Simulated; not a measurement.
# Nudged elastic band, with input and output: SiN3H7

The run: nudged elastic band of SiN3H7, SMILES N[SiH](N)N. Method and program: RKS PBE0/cc-pVDZ.

It belongs to a series of runs on one base structure; here: band between the two ends. Figures and captions count atoms from 1; the log counts them from 0 in places.

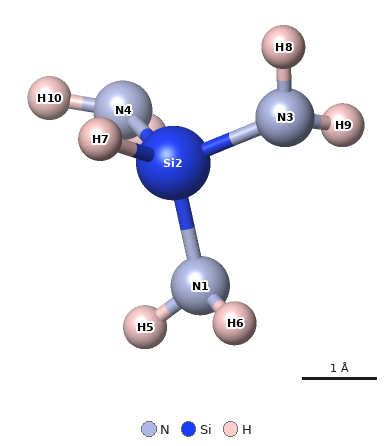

Figure 1. The input geometry (ball-and-stick view, seen at a tilt; atoms are numbered from 1 in the order of the input).

### Input file
```yaml
crystal:
  periodic: [false, false, false]
  atoms:
    - { symbol: "N", position_ang: [-1.259658, 0.945377, -0.087309] }
    - { symbol: Si, position_ang: [0.323372, 0.214329, 0.002596] }
    - { symbol: "N", position_ang: [0.400062, -0.336568, 1.655514] }
    - { symbol: "N", position_ang: [0.466197, -0.975682, -1.265766] }
    - { symbol: H, position_ang: [-1.53773, 1.32364, -0.98845] }
    - { symbol: H, position_ang: [-1.487438, 1.614593, 0.643741] }
    - { symbol: H, position_ang: [1.539254, 1.078845, -0.186022] }
    - { symbol: H, position_ang: [1.293615, -0.731266, 1.938972] }
    - { symbol: H, position_ang: [-0.339995, -0.975153, 1.939155] }
    - { symbol: H, position_ang: [1.031779, -0.733049, -2.072805] }
    - { symbol: H, position_ang: [-0.364158, -1.482067, -1.559125] }
basis:
  gaussian: { orbitals: cc-pVDZ }
hamiltonian:
  xc: pbe0
neb:
  order_check: false
  images: 5
  f_tol: 0.03
  max_iterations: 60
  initial_path: idpp
  final_atoms:
    - { symbol: "N", position_ang: [-1.13563759, 1.21648324, 0.07591585] }
    - { symbol: Si, position_ang: [0.31372467, 0.2412058, 0.03015122] }
    - { symbol: "N", position_ang: [0.16604152, -0.77492813, 1.4345319] }
    - { symbol: "N", position_ang: [0.6706452, -0.8870588, -1.25577595] }
    - { symbol: H, position_ang: [-2.02674319, 0.72773502, 0.03587012] }
    - { symbol: H, position_ang: [-1.16378511, 2.01559473, -0.55139603] }
    - { symbol: H, position_ang: [1.42267342, 1.25256609, -0.06266546] }
    - { symbol: H, position_ang: [0.91498776, -1.44403647, 1.58657743] }
    - { symbol: H, position_ang: [-0.06145166, -0.30667787, 2.30673571] }
    - { symbol: H, position_ang: [0.98329209, -0.48660288, -2.13599965] }
    - { symbol: H, position_ang: [-0.01844711, -1.61128172, -1.44344414] }
```

Run on 2 threads of AMD EPYC (Zen 3), 16 GiB of memory available, shared host.

Launch command:
```bash
dft run input.yaml --threads 2 --pin off --max-ram 3072MiB --backend cpu --events-out ev --progress --plain --runs-dir out
```

### Log
```
Engine: dft, x86_64-unknown-linux-gnu
Functional definition: PBE0
  parameter a = 0.25
  parameter kappa = 0.804
  parameter beta = 0.06672455060314922
  exchange = (1 - a)*pbe_x(kappa = kappa, mu = beta*pi^2/3) + a*exact_x
  correlation = pbe_c(beta = beta)
1031 factors; integrals over basis functions are off by at most 2.8e-4 eV
mean field evaluation 1: about -12443.1608 eV, gradient 7.9e1 eV
mean field evaluation 2: about -12434.1330 eV, gradient 9.9e1 eV
mean field evaluation 4: about -12455.3156 eV, gradient 1.9e0 eV
mean field evaluation 8: about -12455.3543 eV, gradient 4.1e-2 eV
mean field -12455.35426941 eV, -457.7258268584 hartree, gradient 2.1e-5 eV, S^2 0.000000; 0 other end points of the search recorded, 0 dependent functions left out
the calculation of the forces begins
reference -12455.35429797 eV, -457.7258279081 hartree; 21, 21 occupied and 74, 74 virtual orbitals, 1031 factors
1031 factors; integrals over basis functions are off by at most 9.0e-4 eV
mean field evaluation 16: about -12443.1833 eV, gradient 7.9e1 eV
mean field -12455.39361869 eV, -457.7272729180 hartree, gradient 1.4e-5 eV, S^2 0.000000; 0 other end points of the search recorded, 0 dependent functions left out
[... from here on the field's lines of each further geometry are left out, up to the last ...]
NEB iter   1: max|band force component| = 6.248e-1 eV/Å  barrier→ = 0.1907 eV  barrier← = 0.2300 eV  Δτ_max = 0.1069 Å  (176 SCF iters)
NEB iter   2: max|band force component| = 3.938e-1 eV/Å  barrier→ = 0.1387 eV  barrier← = 0.1780 eV  CI = image 3  Δτ_max = 0.2000 Å  (135 SCF iters)
NEB iter   3: max|band force component| = 2.380e-1 eV/Å  barrier→ = 0.1051 eV  barrier← = 0.1445 eV  CI = image 3  Δτ_max = 0.0442 Å  (134 SCF iters)
NEB iter   4: max|band force component| = 9.908e-2 eV/Å  barrier→ = 0.0978 eV  barrier← = 0.1372 eV  CI = image 3  Δτ_max = 0.0915 Å  (141 SCF iters)
NEB iter   5: max|band force component| = 1.308e-1 eV/Å  barrier→ = 0.0946 eV  barrier← = 0.1340 eV  CI = image 3  Δτ_max = 0.0287 Å  (141 SCF iters)
NEB iter   6: max|band force component| = 5.919e-2 eV/Å  barrier→ = 0.0923 eV  barrier← = 0.1317 eV  CI = image 3  Δτ_max = 0.0460 Å  (133 SCF iters)
NEB iter   7: max|band force component| = 4.884e-2 eV/Å  barrier→ = 0.0891 eV  barrier← = 0.1285 eV  CI = image 3  Δτ_max = 0.0460 Å  (139 SCF iters)
NEB iter   8: max|band force component| = 4.703e-2 eV/Å  barrier→ = 0.0861 eV  barrier← = 0.1255 eV  CI = image 3  Δτ_max = 0.0916 Å  (133 SCF iters)
NEB iter   9: max|band force component| = 4.981e-2 eV/Å  barrier→ = 0.0800 eV  barrier← = 0.1193 eV  CI = image 3  Δτ_max = 0.0917 Å  (139 SCF iters)
NEB iter  10: max|band force component| = 6.385e-2 eV/Å  barrier→ = 0.0738 eV  barrier← = 0.1131 eV  CI = image 3  Δτ_max = 0.0917 Å  (141 SCF iters)
NEB iter  11: max|band force component| = 7.081e-2 eV/Å  barrier→ = 0.0687 eV  barrier← = 0.1080 eV  CI = image 3  Δτ_max = 0.0918 Å  (139 SCF iters)
NEB iter  12: max|band force component| = 6.423e-2 eV/Å  barrier→ = 0.0653 eV  barrier← = 0.1047 eV  CI = image 3  Δτ_max = 0.0395 Å  (139 SCF iters)
NEB iter  13: max|band force component| = 1.091e0 eV/Å  barrier→ = 0.0654 eV  barrier← = 0.1048 eV  CI = image 4  Δτ_max = 0.0924 Å  (132 SCF iters)
NEB iter  14: max|band force component| = 6.414e-1 eV/Å  barrier→ = 0.0701 eV  barrier← = 0.1094 eV  CI = image 3  Δτ_max = 0.1165 Å  (138 SCF iters)
NEB iter  15: max|band force component| = 1.133e0 eV/Å  barrier→ = 0.0656 eV  barrier← = 0.1050 eV  CI = image 4  Δτ_max = 0.1691 Å  (137 SCF iters)
NEB iter  16: max|band force component| = 1.049e0 eV/Å  barrier→ = 0.0737 eV  barrier← = 0.1130 eV  CI = image 3  Δτ_max = 0.1815 Å  (136 SCF iters)
NEB iter  17: max|band force component| = 4.336e-1 eV/Å  barrier→ = 0.0726 eV  barrier← = 0.1120 eV  CI = image 3  Δτ_max = 0.1212 Å  (137 SCF iters)
NEB iter  18: max|band force component| = 6.195e-2 eV/Å  barrier→ = 0.0630 eV  barrier← = 0.1023 eV  CI = image 3  Δτ_max = 0.0981 Å  (135 SCF iters)
NEB iter  19: max|band force component| = 9.518e-1 eV/Å  barrier→ = 0.0645 eV  barrier← = 0.1039 eV  CI = image 4  Δτ_max = 0.1268 Å  (137 SCF iters)
NEB iter  20: max|band force component| = 3.889e-2 eV/Å  barrier→ = 0.0664 eV  barrier← = 0.1057 eV  CI = image 4  Δτ_max = 0.0202 Å  (137 SCF iters)
the calculation of the forces begins
reference -12455.33594692 eV, -457.7251535196 hartree; 21, 21 occupied and 74, 74 virtual orbitals, 1031 factors
1031 factors; integrals over basis functions are off by at most 3.3e-4 eV
mean field -12455.28805638 eV, -457.7233935746 hartree, gradient 1.1e-5 eV, S^2 0.000000; 1 other end points of the search recorded, 0 dependent functions left out
the calculation of the forces begins
reference -12455.28808509 eV, -457.7233946296 hartree; 21, 21 occupied and 74, 74 virtual orbitals, 1031 factors
NEB iter  21: max|band force component| = 1.906e-2 eV/Å  barrier→ = 0.0662 eV  barrier← = 0.1056 eV  CI = image 4  Δτ_max = 0.0000 Å  (248 SCF iters)
```

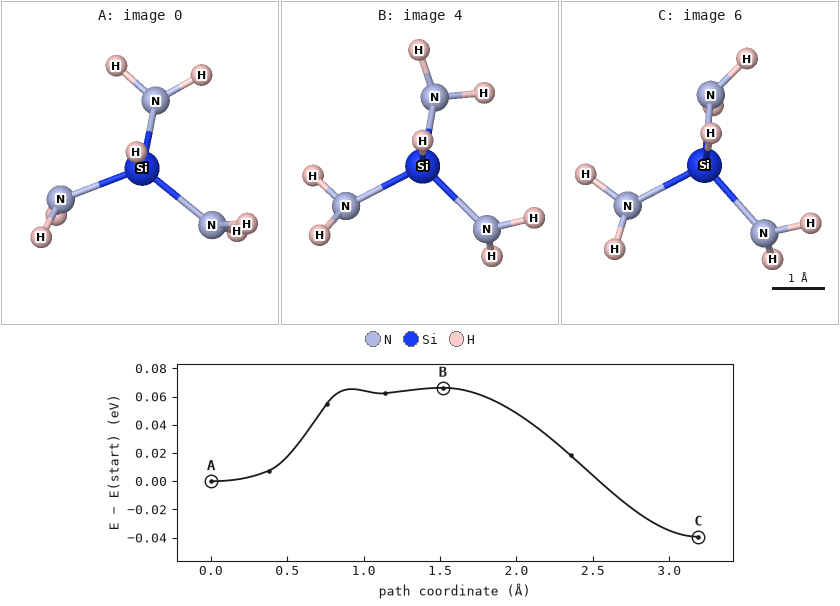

Figure 2. Images of the last band (counted from 0; ball-and-stick, seen at a tilt) above the energy along the path; the line is a cubic interpolation that uses the forces. The highest image is number 4, 0.066 eV above the start and 0.106 eV above the end (the climbing image); the end lies 0.039 eV below the start. The path is 3.19 Å long. The band converged in 21 iterations.

```
Total energy: -12455.28808509 eV, -457.7233946296 hartree
Atom 0 at    -1.267789     0.967501     0.062575 Å, force     0.004967    -0.016160     0.000978 eV/Å
Atom 1 at     0.306507     0.185029     0.107811 Å, force     0.000358     0.015130    -0.010993 eV/Å
Atom 2 at     0.147407    -1.089846     1.279842 Å, force    -0.016390    -0.014125    -0.007517 eV/Å
Atom 3 at     0.777869    -0.564264    -1.387910 Å, force     0.000093     0.016034     0.002737 eV/Å
Atom 4 at    -1.596522     1.172331    -0.877946 Å, force    -0.003586     0.005631     0.001201 eV/Å
Atom 5 at    -1.360108     1.815446     0.617785 Å, force    -0.000992    -0.000110    -0.004726 eV/Å
Atom 6 at     1.398301     1.179866     0.409910 Å, force     0.008387    -0.007268    -0.001311 eV/Å
Atom 7 at     0.984789    -1.457060     1.720609 Å, force     0.008334     0.004307     0.003647 eV/Å
Atom 8 at    -0.585765    -0.957005     1.969420 Å, force    -0.002483     0.001603     0.015213 eV/Å
Atom 9 at     1.053360     0.029067    -2.164600 Å, force    -0.000387    -0.005024    -0.001584 eV/Å
Atom 10 at     0.207250    -1.338068    -1.716996 Å, force     0.001700    -0.000018     0.002354 eV/Å
Dipole moment:    -0.105463     0.195529    -0.080971 e Å
this run last wrote the band of iteration 21 to [file]
```

### The last band as extended XYZ (Å, eV, eV/Å)
```
11
Properties=species:S:1:pos:R:3:forces:R:3 image=0 energy=-12455.35427
N    -1.2597    0.9454   -0.0873    0.0004   0.0032  -0.0006
Si    0.3234    0.2143    0.0026    0.0036  -0.0020   0.0016
N     0.4001   -0.3366    1.6555   -0.0029  -0.0007  -0.0026
N     0.4662   -0.9757   -1.2658   -0.0056   0.0077   0.0052
H    -1.5377    1.3236   -0.9885    0.0009  -0.0018   0.0037
H    -1.4874    1.6146    0.6437    0.0005  -0.0034  -0.0037
H     1.5393    1.0788   -0.1860    0.0002   0.0002  -0.0013
H     1.2936   -0.7313    1.9390   -0.0001   0.0001  -0.0004
H    -0.3400   -0.9752    1.9392    0.0004   0.0003   0.0017
H     1.0318   -0.7330   -2.0728    0.0019  -0.0007  -0.0022
H    -0.3642   -1.4821   -1.5591    0.0006  -0.0028  -0.0013
11
Properties=species:S:1:pos:R:3:forces:R:3 image=1 energy=-12455.34677
N    -1.2585    0.9434   -0.0566   -0.0009   0.0020  -0.0022
Si    0.3356    0.2262    0.0288   -0.0005  -0.0029   0.0027
N     0.3658   -0.4521    1.6314    0.0035   0.0183   0.0062
N     0.5759   -0.8877   -1.2946   -0.0072  -0.0031   0.0042
H    -1.5338    1.2965   -0.9692    0.0054   0.0117  -0.0026
H    -1.4704    1.6496    0.6447   -0.0090  -0.0101   0.0064
H     1.5177    1.1477   -0.0827    0.0034  -0.0029  -0.0013
H     1.1976   -0.9734    1.8946    0.0023   0.0147  -0.0023
H    -0.4613   -0.9781    1.9020    0.0059  -0.0226  -0.0187
H     0.9757   -0.5032   -2.1463    0.0112  -0.0130   0.0097
H    -0.1790   -1.5260   -1.5317   -0.0141   0.0080  -0.0020
11
Properties=species:S:1:pos:R:3:forces:R:3 image=2 energy=-12455.29942
N    -1.2634    0.9315   -0.0162    0.0024   0.0050  -0.0028
Si    0.3353    0.2098    0.0433    0.0097   0.0032   0.0006
N     0.3180   -0.6667    1.5289    0.0269   0.1119   0.0531
N     0.6566   -0.7733   -1.3608   -0.0103  -0.0004   0.0069
H    -1.5418    1.2587   -0.9380    0.0066   0.0116  -0.0039
H    -1.4383    1.6803    0.6510   -0.0120  -0.0137   0.0087
H     1.4855    1.1784    0.0518    0.0125   0.0064  -0.0338
H     1.1157   -1.1694    1.8934    0.0019  -0.0218   0.0014
H    -0.5550   -0.9161    1.9739   -0.0265  -0.0910  -0.0421
H     0.9656   -0.2920   -2.2014    0.0106  -0.0191   0.0121
H    -0.0128   -1.4981   -1.6053   -0.0219   0.0079  -0.0001
11
Properties=species:S:1:pos:R:3:forces:R:3 image=3 energy=-12455.29193
N    -1.2711    0.9254    0.0104    0.0138   0.0104   0.0018
Si    0.3181    0.1760    0.0635    0.0036  -0.0167   0.0082
N     0.2106   -0.9817    1.3579   -0.0163   0.0199   0.0028
N     0.7172   -0.6678   -1.4017   -0.0088  -0.0019   0.0001
H    -1.5264    1.2844   -0.9070    0.0041   0.0007   0.0014
H    -1.4394    1.6659    0.6893   -0.0060  -0.0126  -0.0002
H     1.4464    1.1610    0.2382   -0.0022   0.0059  -0.0052
H     1.0581   -1.2356    1.8555   -0.0016   0.0035  -0.0032
H    -0.5542   -0.8438    2.0117    0.0091  -0.0097  -0.0020
H     1.0136   -0.1249   -2.2070    0.0017  -0.0004   0.0003
H     0.0926   -1.4160   -1.6902    0.0026   0.0009  -0.0041
11
Properties=species:S:1:pos:R:3:forces:R:3 image=4 energy=-12455.28806
N    -1.2678    0.9675    0.0626    0.0050  -0.0162   0.0010
Si    0.3065    0.1850    0.1078    0.0004   0.0151  -0.0110
N     0.1474   -1.0898    1.2798   -0.0164  -0.0141  -0.0075
N     0.7779   -0.5643   -1.3879    0.0001   0.0160   0.0027
H    -1.5965    1.1723   -0.8779   -0.0036   0.0056   0.0012
H    -1.3601    1.8154    0.6178   -0.0010  -0.0001  -0.0047
H     1.3983    1.1799    0.4099    0.0084  -0.0073  -0.0013
H     0.9848   -1.4571    1.7206    0.0083   0.0043   0.0036
H    -0.5858   -0.9570    1.9694   -0.0025   0.0016   0.0152
H     1.0534    0.0291   -2.1646   -0.0004  -0.0050  -0.0016
H     0.2072   -1.3381   -1.7170    0.0017   0.0000   0.0024
11
Properties=species:S:1:pos:R:3:forces:R:3 image=5 energy=-12455.33592
N    -1.2361    1.0631    0.1516    0.0022   0.0042   0.0061
Si    0.2879    0.1962    0.1540    0.0033   0.0162   0.0047
N     0.0244   -1.1968    1.1656   -0.0122  -0.0054  -0.0119
N     0.9003   -0.4708   -1.3357    0.0041   0.0005   0.0095
H    -1.8648    0.8833   -0.6266   -0.0420  -0.0413   0.0349
H    -1.1665    2.0672    0.2864    0.0296   0.0349  -0.0488
H     1.3130    1.2004    0.6079   -0.0047   0.0033   0.0135
H     0.8418   -1.7248    1.4582   -0.0085  -0.0220  -0.0292
H    -0.5760   -1.0230    1.9669    0.0114   0.0047   0.0100
H     1.1830    0.1774   -2.0653    0.0056   0.0037   0.0081
H     0.3584   -1.2293   -1.7425    0.0113   0.0013   0.0032
11
Properties=species:S:1:pos:R:3:forces:R:3 image=6 energy=-12455.39362
N    -1.1220    1.2133    0.2123   -0.0005   0.0007  -0.0006
Si    0.3056    0.2074    0.1476    0.0008  -0.0007   0.0018
N    -0.0957   -1.1368    1.1765    0.0000   0.0005  -0.0002
N     0.8765   -0.5548   -1.3177   -0.0001   0.0002  -0.0011
H    -1.9954    0.8027   -0.1088    0.0001  -0.0008   0.0003
H    -1.0329    2.1511   -0.1692    0.0001   0.0002  -0.0004
H     1.4207    1.1444    0.5218    0.0000  -0.0004  -0.0001
H     0.6097   -1.8623    1.2646    0.0001   0.0000  -0.0002
H    -0.4706   -0.9064    2.0920   -0.0002   0.0000  -0.0002
H     1.3429    0.0481   -1.9899    0.0001   0.0004   0.0002
H     0.2264   -1.1637   -1.8087   -0.0004  -0.0002   0.0005
```

### Results in brief

- outcome: converged
- highest image above the start: 0.066 eV
- highest image above the end: 0.106 eV
- wall time: 2.7 min (CPU time 5.2 min)
- peak memory: 0.23 GiB

Whether the highest image is a saddle point, and of what order, was not checked.
